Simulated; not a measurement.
## Run report: SiH4O, geometry relaxation

- system: SiH4O
- method: B3LYP/6-31G*, RKS

The geometry comes from this level: PBE0-D4/def2-TZVP. Figures and captions count atoms from 1; the log counts them from 0 in places.

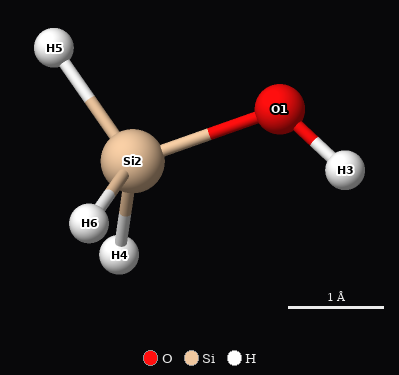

The input geometry (ball-and-stick view, seen on its broad side; atoms are numbered from 1 in the order of the input). Bond lengths as drawn: H–O 0.96 Å, H–Si 1.48 to 1.49 Å and O–Si 1.65 Å.

### Input file
```yaml
crystal:
  periodic: [false, false, false]
  atoms:
    - {symbol: O, position_ang: [0.636700, -1.030300, 0.419000]}
    - {symbol: Si, position_ang: [-0.035700, 0.346500, -0.187000]}
    - {symbol: H, position_ang: [0.069100, -1.629200, 0.904700]}
    - {symbol: H, position_ang: [-1.128300, 0.045700, -1.152800]}
    - {symbol: H, position_ang: [1.060500, 1.064900, -0.875600]}
    - {symbol: H, position_ang: [-0.602300, 1.202400, 0.891700]}
basis:
  gaussian:
    orbitals: "6-31G*"
total_charge: 0
hamiltonian:
  xc: {name: B3LYP}
relax:
  f_tol: 0.002
output: {orbitals: {seedname: orbitals}}
```

Run on 1 thread of Arm Neoverse V2, 24 GiB of memory available, shared host.

Launched with:
```bash
dft run input.yaml --threads 1 --pin off --max-ram 3480MiB --events-out events.jsonl --progress --plain --runs-dir runs
```

### What the program printed
```
The last accepted step is kept in runs//last_step.txt (removed where the run ends without a failure and the disk answers)
Functional definition: B3LYP
  name "B3LYP"
  parameter a0 = 0.2
  parameter ax = 0.72
  parameter ac = 0.81
  exchange = (1 - a0 - ax)*slater_x + ax*b88_x + a0*exact_x
  correlation = (1 - ac)*vwn_rpa_c + ac*lyp_c
444 factors; integrals over basis functions are off by at most 4.9e-4 eV
mean field evaluation 1: about -9986.4776 eV, gradient 4.9e1 eV
mean field evaluation 2: about -9977.7868 eV, gradient 8.4e1 eV
mean field evaluation 4: about -9990.4525 eV, gradient 9.5e-1 eV
mean field evaluation 8: about -9990.4569 eV, gradient 2.9e-3 eV
mean field -9990.45685598 eV, -367.1425176825 hartree, gradient 6.3e-5 eV, S^2 0.000000; 0 other end points of the search recorded, 0 dependent functions left out
the calculation of the forces begins
reference -9990.45705221 eV, -367.1425248939 hartree; 13, 13 occupied and 29, 29 virtual orbitals, 444 factors
relax step   1: F+E_penalty+E_count = -9990.45685598 eV  Δ(F+E_penalty+E_count) = +0.000e0 eV  max|allowed force component| = 5.536e-1 eV/Å  Δτ_max = 0.0000 Å  (20 SCF iters, accepted)
these checks for a lower state are left out or cut short: starts, cluster_reference, orbital_swaps, neighbouring_geometries, increment
444 factors; integrals over basis functions are off by at most 4.9e-4 eV
mean field evaluation 16: about -9990.4638 eV, gradient 1.3e-5 eV
mean field -9990.46377568 eV, -367.1427719768 hartree, gradient 8.0e-5 eV, S^2 0.000000; 0 other end points of the search recorded, 0 dependent functions left out
the calculation of the forces begins
reference -9990.46397220 eV, -367.1427791985 hartree; 13, 13 occupied and 29, 29 virtual orbitals, 444 factors
relax step   2: F+E_penalty+E_count = -9990.46377568 eV  Δ(F+E_penalty+E_count) = -6.920e-3 eV  max|allowed force component| = 2.534e-1 eV/Å  Δτ_max = 0.0167 Å  (22 SCF iters, accepted)
these checks for a lower state are left out or cut short: starts, cluster_reference, orbital_swaps, neighbouring_geometries, increment
444 factors; integrals over basis functions are off by at most 4.9e-4 eV
mean field -9990.46554522 eV, -367.1428370060 hartree, gradient 8.0e-5 eV, S^2 0.000000; 0 other end points of the search recorded, 0 dependent functions left out
the calculation of the forces begins
reference -9990.46574189 eV, -367.1428442335 hartree; 13, 13 occupied and 29, 29 virtual orbitals, 444 factors
relax step   3: F+E_penalty+E_count = -9990.46554522 eV  Δ(F+E_penalty+E_count) = -1.770e-3 eV  max|allowed force component| = 7.152e-2 eV/Å  Δτ_max = 0.0054 Å  (22 SCF iters, accepted)
these checks for a lower state are left out or cut short: starts, cluster_reference, orbital_swaps, neighbouring_geometries, increment
444 factors; integrals over basis functions are off by at most 4.9e-4 eV
mean field -9990.46580053 eV, -367.1428463884 hartree, gradient 8.1e-5 eV, S^2 0.000000; 0 other end points of the search recorded, 0 dependent functions left out
the calculation of the forces begins
reference -9990.46599698 eV, -367.1428536079 hartree; 13, 13 occupied and 29, 29 virtual orbitals, 444 factors
relax step   4: F+E_penalty+E_count = -9990.46580053 eV  Δ(F+E_penalty+E_count) = -2.553e-4 eV  max|allowed force component| = 9.876e-2 eV/Å  Δτ_max = 0.0143 Å  (22 SCF iters, accepted)
these checks for a lower state are left out or cut short: starts, cluster_reference, orbital_swaps, neighbouring_geometries, increment
444 factors; integrals over basis functions are off by at most 4.9e-4 eV
mean field evaluation 32: about -9990.4661 eV, gradient 8.4e-6 eV
mean field -9990.46607628 eV, -367.1428565223 hartree, gradient 8.5e-6 eV, S^2 0.000000; 0 other end points of the search recorded, 0 dependent functions left out
the calculation of the forces begins
reference -9990.46627279 eV, -367.1428637437 hartree; 13, 13 occupied and 29, 29 virtual orbitals, 444 factors
relax step   5: F+E_penalty+E_count = -9990.46607628 eV  Δ(F+E_penalty+E_count) = -2.758e-4 eV  max|allowed force component| = 8.260e-3 eV/Å  Δτ_max = 0.0030 Å  (20 SCF iters, accepted)
these checks for a lower state are left out or cut short: starts, cluster_reference, orbital_swaps, neighbouring_geometries, increment
444 factors; integrals over basis functions are off by at most 4.9e-4 eV
mean field -9990.46607828 eV, -367.1428565958 hartree, gradient 1.2e-5 eV, S^2 0.000000; 0 other end points of the search recorded, 0 dependent functions left out
the calculation of the forces begins
reference -9990.46627478 eV, -367.1428638171 hartree; 13, 13 occupied and 29, 29 virtual orbitals, 444 factors
relax step   6: F+E_penalty+E_count = -9990.46607828 eV  Δ(F+E_penalty+E_count) = -2.000e-6 eV  max|allowed force component| = 8.137e-4 eV/Å  Δτ_max = 0.0004 Å  (16 SCF iters, accepted)
```

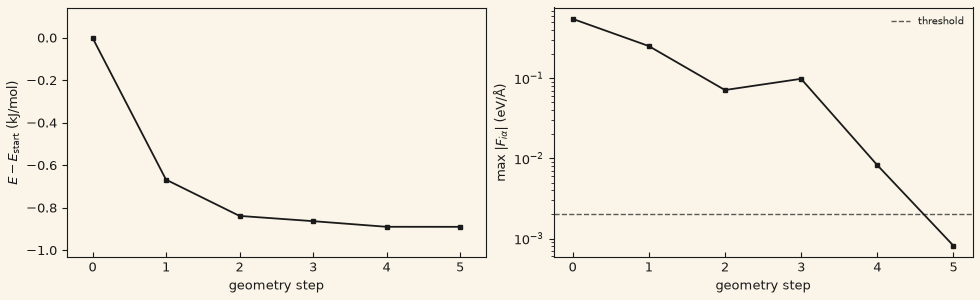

Progress of the relaxation, step by step (the first geometry is step 0 here and step 1 in the log).

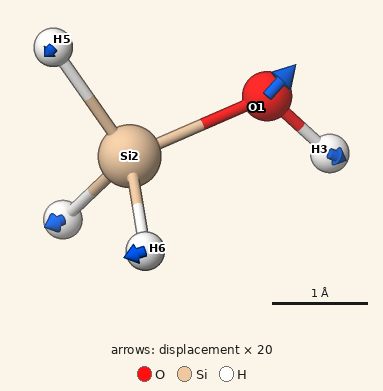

The starting structure with the displacements as blue arrows, magnified 20 times (ball-and-stick view, seen at a tilt). The two geometries are laid on each other by the best rigid fit. Over 5 geometry steps the energy falls by 0.89 kJ/mol. Largest force component: 0.55 eV/Å at the start, 0.00081 eV/Å at the end. The largest move after the best rigid fit is that of O1, 0.023 Å. By element the largest moves are O 0.023 Å, H 0.012 Å, Si 0.002 Å. Distances before and after: O1–Si2 1.648 → 1.667 Å, O1–H3 0.957 → 0.967 Å. (Atoms are counted from 1 in the order of the input.)

```
444 factors; integrals over basis functions are off by at most 4.9e-4 eV
mean field -9990.46607828 eV, -367.1428565958 hartree, gradient 1.2e-5 eV, S^2 0.000000; 1 other end points of the search recorded, 0 dependent functions left out
the calculation of the forces begins
reference -9990.46627478 eV, -367.1428638171 hartree; 13, 13 occupied and 29, 29 virtual orbitals, 444 factors
Total energy: -9990.46627478 eV, -367.1428638171 hartree
Atom 0 at     0.654056    -1.045181     0.423125 Å, force    -0.000179     0.000415    -0.000145 eV/Å
Atom 1 at    -0.035970     0.344581    -0.185797 Å, force     0.000814    -0.000814     0.000246 eV/Å
Atom 2 at     0.065643    -1.637785     0.910199 Å, force    -0.000257     0.000263    -0.000129 eV/Å
Atom 3 at    -1.132131     0.056887    -1.155899 Å, force    -0.000208    -0.000056     0.000110 eV/Å
Atom 4 at     1.055302     1.069544    -0.876878 Å, force     0.000025     0.000241    -0.000138 eV/Å
Atom 5 at    -0.606899     1.211954     0.885250 Å, force    -0.000195    -0.000050     0.000056 eV/Å
Dipole moment:    -0.273625    -0.084543     0.118363 e Å
```

### Trajectory as extended XYZ (Å, eV, eV/Å), 6 frames, from step=1 to step=6
```
6
Properties=species:S:1:pos:R:3:forces:R:3 step=1 energy=-9990.45686
O     0.6367   -1.0303    0.4190    0.5536  -0.2094  -0.0242
Si   -0.0357    0.3465   -0.1870   -0.1790   0.3014  -0.1238
H     0.0691   -1.6292    0.9047   -0.2758  -0.2637   0.2205
H    -1.1283    0.0457   -1.1528   -0.0512   0.0563  -0.0518
H     1.0605    1.0649   -0.8756   -0.0092   0.0325  -0.0159
H    -0.6023    1.2024    0.8917   -0.0384   0.0829  -0.0047
6
Properties=species:S:1:pos:R:3:forces:R:3 step=2 energy=-9990.46378
O     0.6446   -1.0400    0.4225    0.2376  -0.1897   0.0461
Si   -0.0360    0.3418   -0.1843   -0.1416   0.2534  -0.1065
H     0.0740   -1.6436    0.9115   -0.0938  -0.0506   0.0527
H    -1.1310    0.0600   -1.1570   -0.0087  -0.0067  -0.0033
H     1.0544    1.0678   -0.8756    0.0117  -0.0073   0.0010
H    -0.6061    1.2141    0.8829   -0.0052   0.0008   0.0100
6
Properties=species:S:1:pos:R:3:forces:R:3 step=3 energy=-9990.46554
O     0.6486   -1.0435    0.4235    0.0715  -0.0674   0.0198
Si   -0.0370    0.3446   -0.1855   -0.0562   0.0560  -0.0172
H     0.0739   -1.6468    0.9133   -0.0280   0.0316  -0.0108
H    -1.1332    0.0616   -1.1577    0.0066  -0.0052   0.0046
H     1.0560    1.0680   -0.8762    0.0008  -0.0071   0.0038
H    -0.6082    1.2161    0.8826    0.0054  -0.0079  -0.0002
6
Properties=species:S:1:pos:R:3:forces:R:3 step=4 energy=-9990.46580
O     0.6553   -1.0462    0.4233    0.0537   0.0988  -0.0697
Si   -0.0371    0.3434   -0.1848    0.0382   0.0103  -0.0157
H     0.0665   -1.6354    0.9087   -0.0774  -0.0981   0.0754
H    -1.1323    0.0579   -1.1560   -0.0076  -0.0103  -0.0004
H     1.0548    1.0677   -0.8757   -0.0024   0.0030  -0.0011
H    -0.6072    1.2126    0.8845   -0.0046  -0.0036   0.0114
6
Properties=species:S:1:pos:R:3:forces:R:3 step=5 energy=-9990.46608
O     0.6540   -1.0451    0.4231    0.0009   0.0049  -0.0030
Si   -0.0361    0.3448   -0.1859    0.0034  -0.0083   0.0039
H     0.0659   -1.6378    0.9102   -0.0026  -0.0004   0.0008
H    -1.1323    0.0569   -1.1558   -0.0005   0.0007  -0.0015
H     1.0556    1.0693   -0.8768   -0.0013   0.0013  -0.0005
H    -0.6071    1.2119    0.8852    0.0000   0.0017   0.0002
6
Properties=species:S:1:pos:R:3:forces:R:3 step=6 energy=-9990.46608
O     0.6541   -1.0452    0.4231   -0.0002   0.0004  -0.0001
Si   -0.0360    0.3446   -0.1858    0.0008  -0.0008   0.0002
H     0.0656   -1.6378    0.9102   -0.0003   0.0003  -0.0001
H    -1.1321    0.0569   -1.1559   -0.0002  -0.0001   0.0001
H     1.0553    1.0695   -0.8769    0.0000   0.0002  -0.0001
H    -0.6069    1.2120    0.8852   -0.0002  -0.0001   0.0001
```

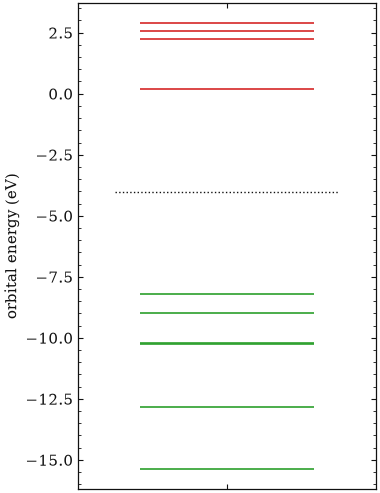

Orbital energies near the frontier; the dotted line parts filled from empty levels, and levels within 0.02 eV of each other stand side by side. Highest filled −8.22 eV, lowest empty 0.17 eV, 8.39 eV apart.

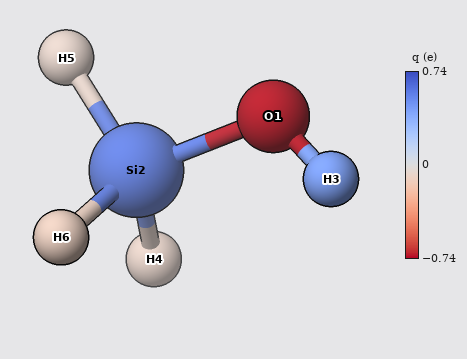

Mulliken charges, as the colour of each atom (ball-and-stick view, seen at a tilt; atoms are numbered from 1 in the order of the input; Mulliken charges depend strongly on the basis). By element: O −0.71, Si +0.56 and H −0.10 to +0.42 e.

### Summary

| quantity | value |
| --- | --- |
| outcome | converged |
| total energy | −367.142864 hartree |
| basis functions | 42 |
| largest force | 0.001 eV/Å |
| SCF solution under orbital rotations | stable |
| HOMO | −8.22 eV |
| LUMO | 0.17 eV |
| dipole moment | 1.49 D |
| wall time | 6 s |
| peak memory | 0.098 GiB |
